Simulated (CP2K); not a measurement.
# C2H4FO (SMILES [O]CCF) at PM6

What is the energy change on altering one bond length of C2H4FO at PM6? 

The results are computed with CP2K 2026.2.

4 further runs of the same task are left out: 2 that didn't finish, 2 set aside as unsound or not needed.

## (1) The structure to begin with

C2H4FO has 8 atoms, charge 0, and is taken as a doublet. As SMILES, `[O]CCF`. The shape is that of a PBE0-D4/def2-TZVP optimisation. This is one conformer, not always the lowest.

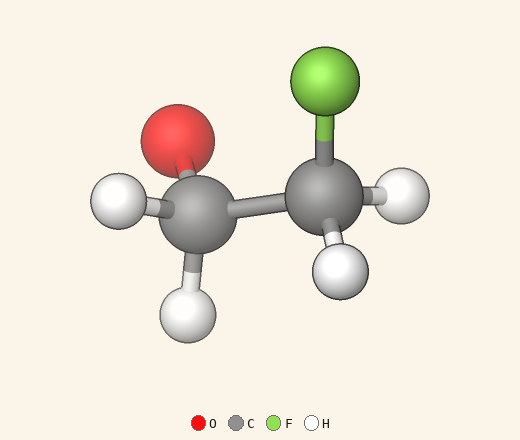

Viewed from a chosen angle; oxygen red, carbon grey, fluorine green, hydrogen white.

## (2) Energy and gradient at PM6

calc.inp

```
&GLOBAL
  PROJECT calc
  RUN_TYPE ENERGY_FORCE
  PRINT_LEVEL MEDIUM
&END GLOBAL
&FORCE_EVAL
  METHOD QS
  &DFT
    CHARGE 0
    MULTIPLICITY 2
    SPIN_POLARIZED T
    &QS
      METHOD PM6
      EPS_DEFAULT 1.0E-10
      &SE
        &COULOMB
          CUTOFF [angstrom] 50
          RC_RANGE [angstrom] 0
        &END COULOMB
        &EXCHANGE
          CUTOFF [angstrom] 50
          RC_RANGE [angstrom] 0
        &END EXCHANGE
      &END SE
    &END QS
    &POISSON
      PERIODIC NONE
      POISSON_SOLVER ANALYTIC
    &END POISSON
    &SCF
      SCF_GUESS ATOMIC
      EPS_SCF 1.0E-07
      MAX_SCF 150
      ADDED_MOS 2
      &DIAGONALIZATION
        ALGORITHM STANDARD
      &END DIAGONALIZATION
      &MIXING
        METHOD DIRECT_P_MIXING
        ALPHA 0.4
      &END MIXING
    &END SCF
    &PRINT
      &MOMENTS
        PERIODIC F
        REFERENCE COM
        MAX_MOMENT 1
      &END MOMENTS
      &MO ON
        ENERGIES T
        OCCUPATION_NUMBERS T
        NDIGITS 6
        &EACH
          QS_SCF 0
        &END EACH
        ADD_LAST NUMERIC
      &END MO
      &HIRSHFELD OFF
      &END HIRSHFELD
    &END PRINT
  &END DFT
  &SUBSYS
    &CELL
      ABC [angstrom] 12 12.7 12.8
      PERIODIC NONE
    &END CELL
    &COORD
      O      5.001250     7.677000     6.414900
      C      6.136750     6.999000     6.716600
      C      6.135050     5.530500     6.364600
      F      6.221950     5.377900     4.996300
      H      6.310150     7.125200     7.803700
      H      6.998750     7.510800     6.251000
      H      5.207050     5.060300     6.702500
      H      6.992950     5.023000     6.818800
    &END COORD
  &END SUBSYS
  &PRINT
    &FORCES ON
    &END FORCES
  &END PRINT
&END FORCE_EVAL
```

On the command line:

```
$ OMP_NUM_THREADS=1 cp2k.psmp calc.inp > calc.out
```

The program printed:

```text
CP2K| version string:                                       CP2K version 2026.2
[...]
 GLOBAL| Method name                                                        CP2K
[...]
 GLOBAL| Run type                                                   ENERGY_FORCE
[...]
                             - Atoms:                                          8
[...]
                             - Spherical basis functions:                     20
[...]
 Number of electrons:                                                         13
[...]
     1 P_Mix/Diag. 0.40E+00    0.0     0.38741456       -33.6892732748 -3.37E+01
[...]
    40 DIIS/Diag.  0.48E-07    0.0     0.00000004       -38.9570276853 -7.82E-14
  *** SCF run converged in    40 steps ***
  Core-core repulsion energy [eV]:                           1621.08027612625233
  Core Hamiltonian energy [eV]:                             -1746.93918750198577
  Two-electron integral energy [eV]:                        -1868.43144575636120
  Electronic energy [eV]:                                   -2681.15491038016626
  Total energy [eV]:                                        -1060.07463425391416
  Atomic reference energy [eV]:                              1057.93607223691311
  Heat of formation [kcal/mol]:                               -49.31641559186691
[...]
 SE_DIPOLE| Moment [Debye]         -1.86658130       0.53034306      -2.31961803
 SE_DIPOLE| Derivative [a.u.]       0.00000000       0.00000000       0.00000000
 ENERGY| Total FORCE_EVAL ( QS ) energy [hartree]            -38.957027685253124
 FORCES| Atomic forces [hartree/bohr]
 FORCES|   Atom     x               y               z               |f|
 FORCES|      1 -1.37448051E-03 -2.16547876E-05 -9.92019512E-04   1.69521925E-03
 FORCES|      2  7.38379380E-04  1.07704066E-02  1.08540699E-03   1.08501139E-02
 FORCES|      3 -2.13306253E-03 -1.03130483E-02 -9.53535288E-03   1.42067545E-02
 FORCES|      4 -2.09158218E-04 -2.48896025E-04  7.70348225E-03   7.71033949E-03
 FORCES|      5  9.06826410E-05  3.41439774E-03  8.48182448E-03   9.14372363E-03
 FORCES|      6  4.69570728E-03  8.14816500E-03 -4.70482953E-03   1.05155923E-02
 FORCES|      7 -6.63100139E-03 -5.99295265E-03 -1.43080011E-03   9.05167663E-03
 FORCES|      8  4.82293336E-03 -5.75641764E-03 -6.07711682E-04   7.53434428E-03
 FORCES| Sum    -7.21644966E-16 -2.77555756E-16  2.22044605E-16
 FORCES| Total atomic force                                       8.04433006E-16
[...]
```

Wall time 0.91 s (1 thread of Intel Xeon 6975P-C (Granite Rapids), shared host); peak memory 0.19 GiB.

## (3) The distorted shape, same level

molecule.inp

```
&global
   project_name molecule
   run_type ENERGY_FORCE
   print_level MEDIUM
&end global

&force_eval
   method Quickstep
   &dft
      charge 0
      multiplicity 2
      unrestricted_kohn_sham T
      &qs
         method PM6
         eps_default 1.0E-10
         &se
            &coulomb
               cutoff [angstrom] 50
               rc_range [angstrom] 0
            &end coulomb
            &exchange
               cutoff [angstrom] 50
               rc_range [angstrom] 0
            &end exchange
         &end se
      &end qs
      &poisson
         periodic NONE
         poisson_solver ANALYTIC
      &end poisson
      &scf
         scf_guess ATOMIC
         eps_scf 1.0E-07
         max_scf 150
         added_mos 2
         &diagonalization
            algorithm STANDARD
         &end diagonalization
         &mixing
            method DIRECT_P_MIXING
            alpha 0.4
         &end mixing
      &end scf
      &print
         &moments
            periodic F
            reference COM
            max_moment 1
         &end moments
         &mo ON
            energies T
            occupation_numbers T
            ndigits 6
            &each
               qs_scf 0
            &end each
            add_last NUMERIC
         &end mo
         &hirshfeld OFF
         &end hirshfeld
      &end print
   &end dft
   &subsys
      &cell
         abc [angstrom] 12 12.7 13.3
         periodic NONE
      &end cell
      &coord
         O      5.001250     7.677000     6.904374
         C      6.136750     6.999000     7.206075
         C      6.135050     5.530500     6.854074
         F      6.252368     5.324485     5.006826
         H      6.310150     7.125200     8.293175
         H      6.998750     7.510800     6.740474
         H      5.207050     5.060300     7.191975
         H      6.992950     5.023000     7.308274
      &end coord
   &end subsys
   &print
      &forces ON
      &end forces
   &end print
&end force_eval
```

On the command line:

```
$ OMP_NUM_THREADS=1 cp2k.psmp molecule.inp > molecule.out
```

The program printed:

```text
CP2K| version string:                                       CP2K version 2026.2
[...]
 GLOBAL| Method name                                                        CP2K
[...]
 GLOBAL| Run type                                                   ENERGY_FORCE
[...]
                             - Atoms:                                          8
[...]
                             - Spherical basis functions:                     20
[...]
 Number of electrons:                                                         13
[...]
     1 P_Mix/Diag. 0.40E+00    0.0     0.38157563       -33.8715871346 -3.39E+01
[...]
    45 DIIS/Diag.  0.79E-07    0.0     0.00000008       -38.8727066920 -4.97E-14
  *** SCF run converged in    45 steps ***
  Core-core repulsion energy [eV]:                           1520.95003196167818
  Core Hamiltonian energy [eV]:                             -1749.25891450796826
  Two-electron integral energy [eV]:                        -1658.94252158345057
  Electronic energy [eV]:                                   -2578.73017529969366
  Total energy [eV]:                                        -1057.78014333801548
  Atomic reference energy [eV]:                              1057.93607223691311
  Heat of formation [kcal/mol]:                                 3.59580611629897
[...]
 SE_DIPOLE| Moment [Debye]         -1.74490993       0.10882845      -3.92441910
 SE_DIPOLE| Derivative [a.u.]       0.00000000       0.00000000       0.00000000
 ENERGY| Total FORCE_EVAL ( QS ) energy [hartree]            -38.872706691951478
 FORCES| Atomic forces [hartree/bohr]
 FORCES|   Atom     x               y               z               |f|
 FORCES|      1 -2.14088603E-03  6.95431128E-04 -1.39726516E-03   2.64940888E-03
 FORCES|      2  4.95442833E-04 -2.58349489E-03 -1.55625708E-02   1.57833304E-02
 FORCES|      3  1.49972952E-03 -8.23306667E-03 -6.13410873E-02   6.19093011E-02
 FORCES|      4 -6.35662910E-03  1.26636455E-02  1.14131430E-01   1.15007643E-01
 FORCES|      5  1.11351497E-03  1.10411020E-03  8.90911066E-03   9.04606144E-03
 FORCES|      6  4.90147711E-03  8.04408227E-03 -6.03365674E-03   1.11864539E-02
 FORCES|      7 -2.70166925E-03 -6.03134175E-03 -1.97658566E-02   2.08414296E-02
 FORCES|      8  3.18901994E-03 -5.65936576E-03 -1.89401042E-02   2.00231321E-02
 FORCES| Sum     5.55111512E-17 -9.43689571E-16  7.21644966E-16
 FORCES| Total atomic force                                       1.18928674E-15
[...]
```

It took 0.92 s on 1 thread of Intel Xeon 6975P-C (Granite Rapids), shared host; peak memory 0.19 GiB.

## (4) Summary of results

Level: PM6.

| quantity | value |
| --- | --- |
| first shape: total energy | -38.95703 Eh |
| first shape: dipole moment | 3.02 D |
| first shape: HOMO energy (highest over α and β) | -9.71 eV |
| first shape: LUMO energy (lowest over α and β) | -1.41 eV |
| first shape: heat of formation at this unrelaxed shape | -49.3 kcal/mol |
| first shape: largest force on an atom | 0.731 eV/Å |
| distorted shape: total energy | -38.87271 Eh |
| distorted shape: dipole moment | 4.30 D |
| distorted shape: HOMO energy (highest over α and β) | -10.01 eV |
| distorted shape: LUMO energy (lowest over α and β) | -1.68 eV |
| distorted shape: heat of formation at this unrelaxed shape | 3.6 kcal/mol |
| distorted shape: largest force on an atom | 5.914 eV/Å |
| energy change with the C3–F4 bond stretched from 1.380 to 1.862 Å | 2.294 eV |

In words: With the C3–F4 bond stretched from 1.380 to 1.862 Å the energy rises by 2.29 eV (53 kcal/mol). The first shape isn't relaxed at this level, so the change isn't measured from a minimum. The largest force (first shape) is 0.73 eV/Å: the shape isn't a stationary point for this species at this level.
